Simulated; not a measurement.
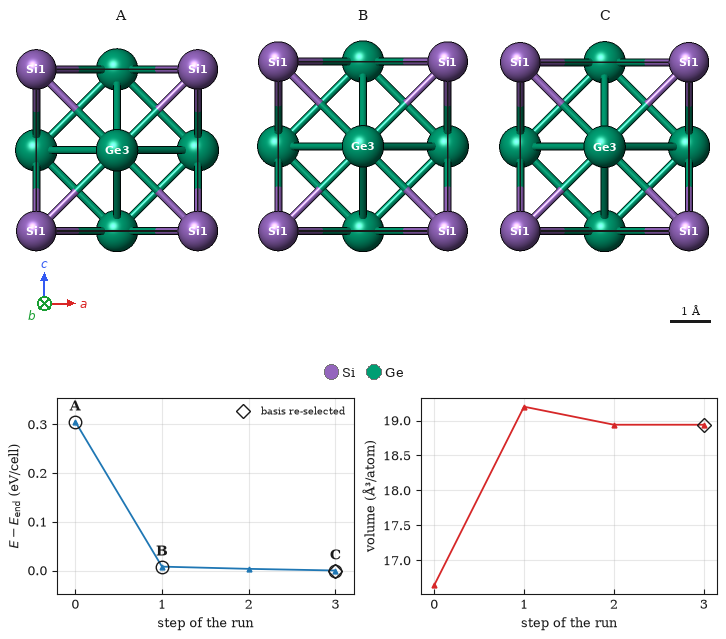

Frames of a relaxation of solid SiGe3 (built on the Cu3Au (L1_2)_221 type) (coarse preliminary run), marked on the history of the run. A ball-and-stick model of the cell of the calculation, seen along the b axis.

Case: Cu3Au (L1_2) type (Pm-3m, No. 221).

The calculation used DFT PBE, scalar-relativistic, plane waves, PAW.

Input
```yaml
crystal:
  lattice:
    - [4.0528818138, 0.0, 0.0]
    - [0.0, 4.0528818138, 0.0]
    - [0.0, 0.0, 4.0528818138]
  atoms:
    - { symbol: Si, position: [0.0, 0.0, 0.0] }
    - { symbol: Ge, position: [0.0, 0.5, 0.5] }
    - { symbol: Ge, position: [0.5, 0.0, 0.5] }
    - { symbol: Ge, position: [0.5, 0.5, 0.0] }
basis:
  ecutwfc: 420
kpoints:
  mp_grid: { grid: [4, 4, 4] }
hamiltonian:
  xc: pbe
scf:
  occupations: { method: gaussian, width: 0.1 }
  lower_state_search: "off"
output:
  forces: true
  stress: true
  eigenvalues: true
relax:
  adjacent_minimum: "off"
  f_tol: 0.04
  max_steps: 70
  cell: { stress_tol: 0.4 }
```

Run as
```bash
dft run input.yaml --threads 1 --pin off --max-ram 2560MiB --backend cpu --events-out ev --progress --plain --runs-dir out
```

Describe the path.

After 2 accepted moves (3 points after the start) the energy has fallen by 0.306 eV per cell of the calculation. All forces vanish by symmetry, so only the cell relaxes. The pressure goes from 11.85 to −0.11 GPa. The SCF was repeated once at an unchanged geometry on a basis and grid sized afresh for the cell, which shifted the energy by 3.4 meV per cell of the calculation at most. No atom moves by more than 0.005 Å relative to the cell. The drawn cell changes as follows: a = b = c 4.053 → 4.231 Å (+4.4 %); the volume changes by +13.8 %. Among the contacts that change: Si1–Ge2 2.866 → 2.992 Å, Ge2–Ge3 2.866 → 2.992 Å. The space group stays Pm-3m (No. 221). Energy changes below include the shifts from bases selected anew. From step 0 to 1: volume +15.3 %, energy −0.298 eV per cell of the calculation. From step 1 to 3: volume −1.3 %, energy −7.9 meV per cell of the calculation.

```
step  E − E(0), meV/atom  pressure, GPa  volume, Å³/atom                      note
   0                0.00          11.85           16.643                          
   1              -74.47          -1.15           19.198                          
   2              -75.61          -0.18           18.940                          
   3              -76.46          -0.11           18.940  same geometry, new basis
```

Limits of the set-up: the k-point mesh may be coarse for a cell with partly filled bands.

Cost: the PBE cell relaxation behind this (4 atoms in its input) took 6.8 s on one thread of Intel Xeon Platinum 8259CL (Skylake/Cascade Lake), with a peak memory of 0.38 GiB. The host was shared with other jobs. The program was a development build.
